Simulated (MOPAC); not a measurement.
# Run report: CH5Cl2FSi2, energy and gradient calculation

CH5Cl2FSi2, SMILES C[SiH](Cl)[SiH](F)Cl, computed with AM1, closed shell (MOPAC 23.2.5).

The geometry: force field.

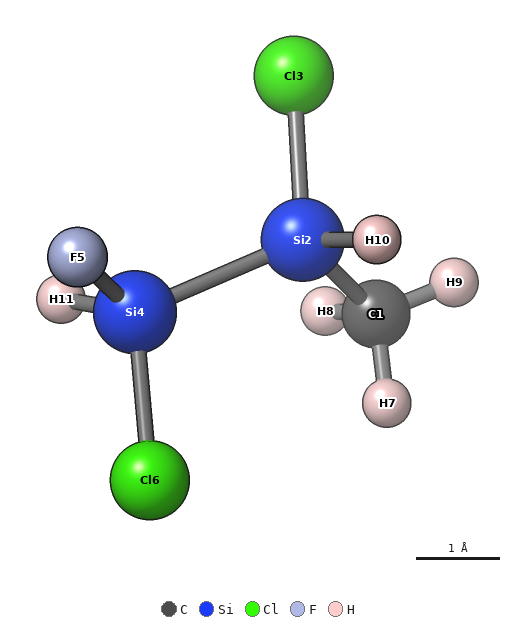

The structure (ball-and-stick view, seen at a tilt; atoms are numbered from 1 in the order of the input). Bond lengths as drawn: Cl–Si 2.06 to 2.08 Å, C–H 1.05 to 1.12 Å, C–Si 1.86 Å, F–Si 1.61 Å, H–Si 1.49 to 1.50 Å and Si–Si 2.24 Å.

Input file (calc.mop)
```
AM1 DISP GRADIENTS BONDS 1SCF AUX(PRECISION=6) THREADS=1
gradient of CH5Cl2FSi2

C 0.143500 1 -0.697900 1 1.538000 1
Si 0.794300 1 -0.145000 1 -0.112700 1
Cl 1.623200 1 -1.811200 1 -1.001000 1
Si -0.804400 1 0.782400 1 -1.381600 1
F -0.205500 1 1.416800 1 -2.739100 1
Cl -1.690600 1 2.359600 1 -0.359200 1
H -0.287900 1 0.163900 1 2.094100 1
H -0.685000 1 -1.435700 1 1.390300 1
H 0.841300 1 -1.161300 1 2.163500 1
H 1.953200 1 0.769500 1 0.132000 1
H -1.856900 1 -0.214200 1 -1.716400 1
```

Run as:
```bash
mopac calc.mop
```

The program's output
```
MOPAC v23.2.5
AM1 CALCULATION RESULTS

 *  AM1        - The AM1 Hamiltonian to be used
 *  1SCF       - DO 1 SCF AND THEN STOP
 *  THREADS=1  - MULTI-THREADING NOT USED
 *  AUX        - OUTPUT AUXILIARY INFORMATION
 *  GRADIENTS  - ALL GRADIENTS TO BE PRINTED
 *  DISP       - PRINT DISPERSION AND HYDROGEN BOND ENERGIES
 *  BONDS      - FINAL BOND-ORDER MATRIX TO BE PRINTED
AM1 DISP GRADIENTS BONDS 1SCF AUX(PRECISION=6) THREADS=1
 gradient of CH5Cl2FSi2

   ATOM   CHEMICAL          X               Y               Z
  NUMBER   SYMBOL      (ANGSTROMS)     (ANGSTROMS)     (ANGSTROMS)

     1       C          0.14350000  *  -0.69790000  *   1.53800000  *
     2      Si          0.79430000  *  -0.14500000  *  -0.11270000  *
     3      Cl          1.62320000  *  -1.81120000  *  -1.00100000  *
     4      Si         -0.80440000  *   0.78240000  *  -1.38160000  *
     5       F         -0.20550000  *   1.41680000  *  -2.73910000  *
     6      Cl         -1.69060000  *   2.35960000  *  -0.35920000  *
     7       H         -0.28790000  *   0.16390000  *   2.09410000  *
     8       H         -0.68500000  *  -1.43570000  *   1.39030000  *
     9       H          0.84130000  *  -1.16130000  *   2.16350000  *
    10       H          1.95320000  *   0.76950000  *   0.13200000  *
    11       H         -1.85690000  *  -0.21420000  *  -1.71640000  *

          CARTESIAN COORDINATES

    NO.       ATOM           X           Y           Z

     1         C          0.1435     -0.6979      1.5380
     2        Si          0.7943     -0.1450     -0.1127
     3        Cl          1.6232     -1.8112     -1.0010
     4        Si         -0.8044      0.7824     -1.3816
     5         F         -0.2055      1.4168     -2.7391
     6        Cl         -1.6906      2.3596     -0.3592
     7         H         -0.2879      0.1639      2.0941
     8         H         -0.6850     -1.4357      1.3903
     9         H          0.8413     -1.1613      2.1635
    10         H          1.9532      0.7695      0.1320
    11         H         -1.8569     -0.2142     -1.7164

           Empirical Formula: C H5 Si2 Cl2 F  =    11 atoms

      MOLECULAR POINT GROUP   :   C1

      RHF CALCULATION, NO. OF DOUBLY OCCUPIED LEVELS = 19

 -------------------------------------------------------------------------------
 AM1 DISP GRADIENTS BONDS 1SCF AUX(PRECISION=6) THREADS=1
 gradient of CH5Cl2FSi2

     1SCF WAS SPECIFIED, SO BFGS WAS NOT USED
     SCF FIELD WAS ACHIEVED

                              AM1 CALCULATION

          FINAL HEAT OF FORMATION =       -157.24155 KCAL/MOL =    -657.89863 KJ/MOL

          TOTAL ENERGY            =     -36914.14059 KCAL/MOL = ELECTRONIC ENERGY + CORE-CORE REPULSION
          ENERGY OF ATOMS         =      36756.89904 KCAL/MOL
                              SUM =       -157.24155 KCAL/MOL
          DISPERSION ENERGY       =          0.00000 KCAL/MOL
                              SUM =       -157.24155 KCAL/MOL = FINAL HEAT OF FORMATION

          TOTAL ENERGY            =      -1600.74864 EV
          ELECTRONIC ENERGY       =      -4356.92876 EV
          CORE-CORE REPULSION     =       2756.18012 EV
          COSMO AREA              =        166.18 SQUARE ANGSTROMS
          COSMO VOLUME            =        170.04 CUBIC ANGSTROMS

          GRADIENT NORM           =        133.02495          =       40.10853 PER ATOM
          IONIZATION POTENTIAL    =         10.503934 EV
          HOMO LUMO ENERGIES (EV) =        -10.504 -2.037
          NO. OF FILLED LEVELS    =         19
          MOLECULAR WEIGHT        =        163.1259         POINT GROUP:  C1

          MOLECULAR DIMENSIONS (Angstroms)

            Atom       Atom       Distance
            H     9    F     5     5.63719
           Cl     6   Cl     3     4.99288
            H    10    H    11     3.85762

          SCF CALCULATIONS        =          1

          WALL-CLOCK TIME         =      0.016 SECONDS
          COMPUTATION TIME        =      0.014 SECONDS

          LARGEST ATOMIC GRADIENTS

          Atom     Label                     Cartesian Gradients           Cartesian Coordinates       |Gradient|
                                           X          Y          Z        X          Y          Z

             2      Si                 -47.647     29.801    -54.188    0.79430   -0.14500   -0.11270     78.069
             1       C                  44.315    -24.543     36.927    0.14350   -0.69790    1.53800     62.688
             9       H                 -45.032     23.820    -30.479    0.84130   -1.16130    2.16350     59.366
             4      Si                  44.664    -19.937     31.289   -0.80440    0.78240   -1.38160     58.064
             5       F                  -1.780     -4.831     18.356   -0.20550    1.41680   -2.73910     19.064
             3      Cl                  -4.151      8.427      6.188    1.62320   -1.81120   -1.00100     11.249
            11       H                  -7.123     -5.244     -3.671   -1.85690   -0.21420   -1.71640      9.576
             6      Cl                   6.351     -4.145     -5.405   -1.69060    2.35960   -0.35920      9.313
            10       H                   8.977      1.080      1.918    1.95320    0.76950    0.13200      9.243
             7       H                   1.030     -3.927     -1.926   -0.28790    0.16390    2.09410      4.494

       FINAL  POINT  AND  DERIVATIVES

   PARAMETER     ATOM    TYPE            VALUE        GRADIENT
      1          1  C    CARTESIAN X     0.143500     44.315166  KCAL/ANGSTROM
      2          1  C    CARTESIAN Y    -0.697900    -24.543419  KCAL/ANGSTROM
      3          1  C    CARTESIAN Z     1.538000     36.927321  KCAL/ANGSTROM
      4          2 Si    CARTESIAN X     0.794300    -47.647028  KCAL/ANGSTROM
      5          2 Si    CARTESIAN Y    -0.145000     29.801378  KCAL/ANGSTROM
      6          2 Si    CARTESIAN Z    -0.112700    -54.188033  KCAL/ANGSTROM
      7          3 Cl    CARTESIAN X     1.623200     -4.150511  KCAL/ANGSTROM
      8          3 Cl    CARTESIAN Y    -1.811200      8.427491  KCAL/ANGSTROM
      9          3 Cl    CARTESIAN Z    -1.001000      6.187778  KCAL/ANGSTROM
     10          4 Si    CARTESIAN X    -0.804400     44.663923  KCAL/ANGSTROM
     11          4 Si    CARTESIAN Y     0.782400    -19.937407  KCAL/ANGSTROM
     12          4 Si    CARTESIAN Z    -1.381600     31.289161  KCAL/ANGSTROM
     13          5  F    CARTESIAN X    -0.205500     -1.780425  KCAL/ANGSTROM
     14          5  F    CARTESIAN Y     1.416800     -4.830861  KCAL/ANGSTROM
     15          5  F    CARTESIAN Z    -2.739100     18.355879  KCAL/ANGSTROM
     16          6 Cl    CARTESIAN X    -1.690600      6.350785  KCAL/ANGSTROM
     17          6 Cl    CARTESIAN Y     2.359600     -4.145145  KCAL/ANGSTROM
     18          6 Cl    CARTESIAN Z    -0.359200     -5.405164  KCAL/ANGSTROM
     19          7  H    CARTESIAN X    -0.287900      1.029856  KCAL/ANGSTROM
     20          7  H    CARTESIAN Y     0.163900     -3.927328  KCAL/ANGSTROM
     21          7  H    CARTESIAN Z     2.094100     -1.925893  KCAL/ANGSTROM
     22          8  H    CARTESIAN X    -0.685000      0.396490  KCAL/ANGSTROM
     23          8  H    CARTESIAN Y    -1.435700     -0.500508  KCAL/ANGSTROM
     24          8  H    CARTESIAN Z     1.390300      0.991482  KCAL/ANGSTROM
     25          9  H    CARTESIAN X     0.841300    -45.032197  KCAL/ANGSTROM
     26          9  H    CARTESIAN Y    -1.161300     23.819964  KCAL/ANGSTROM
     27          9  H    CARTESIAN Z     2.163500    -30.479395  KCAL/ANGSTROM
     28         10  H    CARTESIAN X     1.953200      8.976680  KCAL/ANGSTROM
     29         10  H    CARTESIAN Y     0.769500      1.079746  KCAL/ANGSTROM
     30         10  H    CARTESIAN Z     0.132000      1.917914  KCAL/ANGSTROM
     31         11  H    CARTESIAN X    -1.856900     -7.122740  KCAL/ANGSTROM
     32         11  H    CARTESIAN Y    -0.214200     -5.243911  KCAL/ANGSTROM
     33         11  H    CARTESIAN Z    -1.716400     -3.671050  KCAL/ANGSTROM

   ATOM   CHEMICAL          X               Y               Z
  NUMBER   SYMBOL      (ANGSTROMS)     (ANGSTROMS)     (ANGSTROMS)

     1       C          0.14350000  *  -0.69790000  *   1.53800000  *
     2      Si          0.79430000  *  -0.14500000  *  -0.11270000  *
     3      Cl          1.62320000  *  -1.81120000  *  -1.00100000  *
     4      Si         -0.80440000  *   0.78240000  *  -1.38160000  *
     5       F         -0.20550000  *   1.41680000  *  -2.73910000  *
     6      Cl         -1.69060000  *   2.35960000  *  -0.35920000  *
     7       H         -0.28790000  *   0.16390000  *   2.09410000  *
     8       H         -0.68500000  *  -1.43570000  *   1.39030000  *
     9       H          0.84130000  *  -1.16130000  *   2.16350000  *
    10       H          1.95320000  *   0.76950000  *   0.13200000  *
    11       H         -1.85690000  *  -0.21420000  *  -1.71640000  *

                             CARTESIAN COORDINATES

   1    C        0.143500000    -0.697900000     1.538000000
   2   Si        0.794300000    -0.145000000    -0.112700000
   3   Cl        1.623200000    -1.811200000    -1.001000000
   4   Si       -0.804400000     0.782400000    -1.381600000
   5    F       -0.205500000     1.416800000    -2.739100000
   6   Cl       -1.690600000     2.359600000    -0.359200000
   7    H       -0.287900000     0.163900000     2.094100000
   8    H       -0.685000000    -1.435700000     1.390300000
   9    H        0.841300000    -1.161300000     2.163500000
  10    H        1.953200000     0.769500000     0.132000000
  11    H       -1.856900000    -0.214200000    -1.716400000

           Empirical Formula: C H5 Si2 Cl2 F  =    11 atoms

      MOLECULAR POINT GROUP   :   C1

                  EIGENVALUES
 -48.66538 -37.23361 -37.00469 -29.60330 -18.41159 -17.16626 -16.64355 -15.97717
 -15.50666 -14.94280 -14.27164 -13.60559 -13.47009 -13.28975 -13.06890 -12.61770
 -12.24220 -11.55700 -10.50393  -2.03653  -1.09535  -0.76875   0.41346   0.64277
   1.27781   1.41144   3.81304   4.01669   4.99015

              NET ATOMIC CHARGES AND DIPOLE CONTRIBUTIONS

  ATOM NO.   TYPE          CHARGE      No. of ELECS.   s-Pop       p-Pop
    1          C          -0.482504        4.4825     1.25255     3.22995
    2         Si           0.455516        3.5445     0.91324     2.63124
    3         Cl          -0.266044        7.2660     1.97958     5.28647
    4         Si           1.029252        2.9707     0.84669     2.12406
    5          F          -0.411424        7.4114     1.87835     5.53307
    6         Cl          -0.323088        7.3231     1.98078     5.34231
    7          H           0.097681        0.9023     0.90232
    8          H           0.092045        0.9080     0.90796
    9          H           0.108435        0.8916     0.89156
   10          H          -0.110996        1.1110     1.11100
   11          H          -0.188872        1.1889     1.18887
 DIPOLE           X         Y         Z       TOTAL
 POINT-CHG.    -0.972    -0.358     0.819     1.321
 HYBRID         0.264    -0.179     0.227     0.391
 SUM           -0.709    -0.536     1.046     1.372

          ATOMIC ORBITAL ELECTRON POPULATIONS

     Atom    s        px        py        pz
    1  C   1.25255   1.07602   1.05763   1.09631
    2 Si   0.91324   0.94863   0.82337   0.85924
    3 Cl   1.97958   1.86899   1.55727   1.86021
    4 Si   0.84669   0.78681   0.73669   0.60055
    5  F   1.87835   1.90667   1.88387   1.74253
    6 Cl   1.98078   1.86956   1.63643   1.83632
    7  H   0.90232
    8  H   0.90796
    9  H   0.89156
   10  H   1.11100
   11  H   1.18887

          BONDING CONTRIBUTION OF EACH M.O.

  0.5786  0.1390  0.1200  1.7782  1.3375  1.4009  0.9276  1.1173  1.2777  1.6171
  1.4422  1.0052  0.8459  0.8481  0.9347  0.8784  0.6659  1.0765  1.2232 -2.1610
 -1.8648 -1.7851 -2.0166 -2.0039 -1.7793 -1.6893 -1.9523 -1.9644 -1.9975

            (VALENCIES)   BOND ORDERS

     1  C     (3.907)     8  H 0.978     7  H 0.974     9  H 0.974     2 Si 0.956     3 Cl 0.018

     2 Si     (3.841)    10  H 0.961     1  C 0.956     3 Cl 0.938     4 Si 0.903     5  F 0.039     6 Cl 0.024

     3 Cl     (1.009)     2 Si 0.938     4 Si 0.022     1  C 0.018    10  H 0.015

     4 Si     (3.582)    11  H 0.915     2 Si 0.903     6 Cl 0.885     5  F 0.846     3 Cl 0.022

     5  F     (0.968)     4 Si 0.846     6 Cl 0.053     2 Si 0.039    11  H 0.027

     6 Cl     (0.984)     4 Si 0.885     5  F 0.053     2 Si 0.024    11  H 0.015

     7  H     (0.990)     1  C 0.974

     8  H     (0.992)     1  C 0.978

     9  H     (0.988)     1  C 0.974

    10  H     (0.988)     2 Si 0.961     3 Cl 0.015

    11  H     (0.964)     4 Si 0.915     5  F 0.027     6 Cl 0.015

 *                    *
 * JOB ENDED NORMALLY *
 *                    *

 TOTAL JOB TIME:             0.02 SECONDS

 == MOPAC DONE ==
```

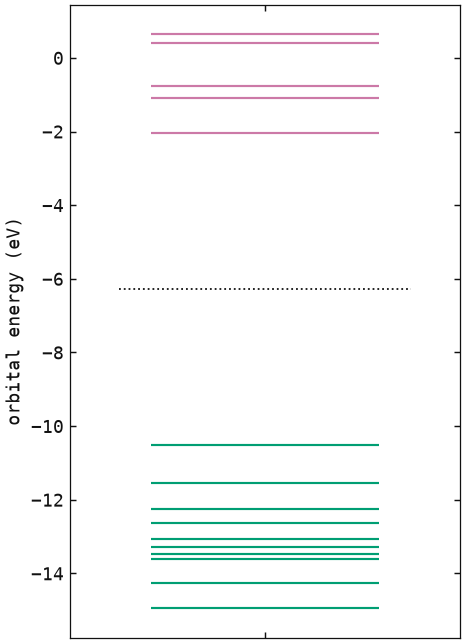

Orbital energies near the frontier; the dotted line parts filled from empty levels, and levels within 0.02 eV of each other stand side by side. Highest filled −10.50 eV, lowest empty −2.04 eV, 8.46 eV apart.

Key numbers

| quantity | value |
| --- | --- |
| outcome | converged |
| total energy | −58.826427 hartree |
| dispersion energy | 0.000000 hartree |
| heat of formation | −157.24 kcal/mol |
| basis functions | 29 |
| largest force | 3.385 eV/Å |
| HOMO | −10.50 eV |
| LUMO | −2.04 eV |
| dipole moment | 1.37 D |
| hardware | 1 thread of Arm Neoverse N1, 98 GiB of memory available, shared host |
| peak memory | 0.11 GiB |

Notes

MOPAC's energies along a path are heats of formation.
